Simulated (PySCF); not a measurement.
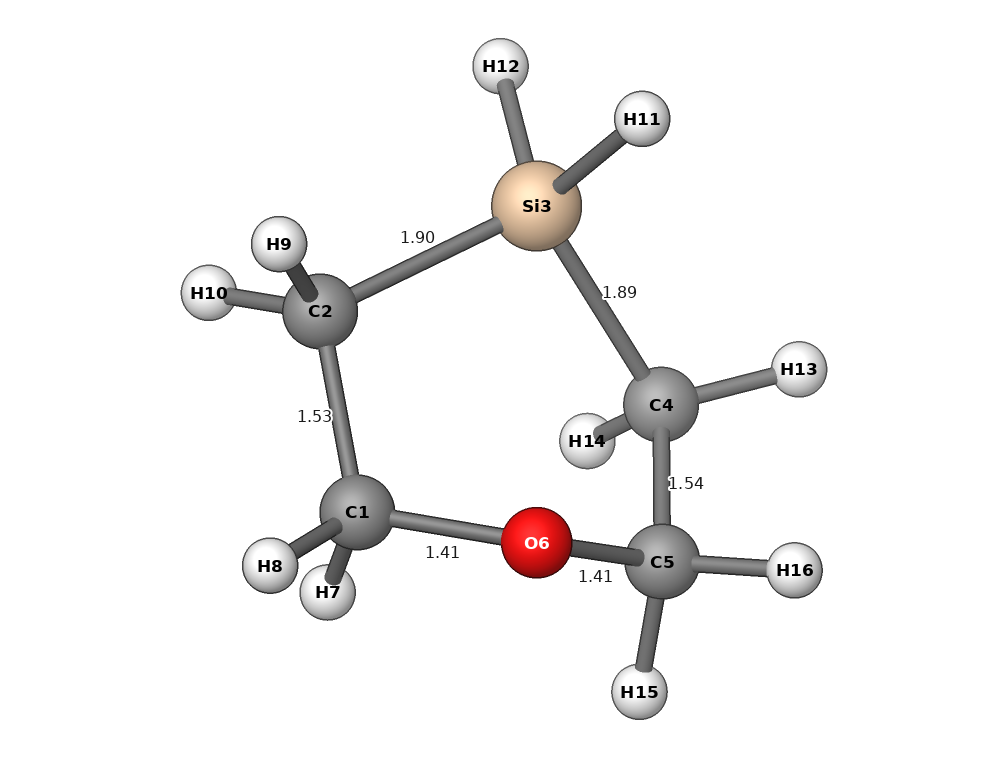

The numbers beside the sticks are distances in Å. Sticks don't show bond order. Computed geometry: PBE0-D3(BJ)/def2-SVP optimisation. No frequency run is at hand to confirm it as a minimum.

Q: Assign a bond order to each marked bond.

A: C1–C2 single; C1–O6 single; C2–Si3 single; Si3–C4 single; C4–C5 single; C5–O6 single.

Q: Write the SMILES.

A: C1C[SiH2]CCO1

Timing: the PBE0-D3(BJ)/def2-SVP geometry optimisation behind this (16 atoms in its input) took 67 s on one thread (processor not recorded).
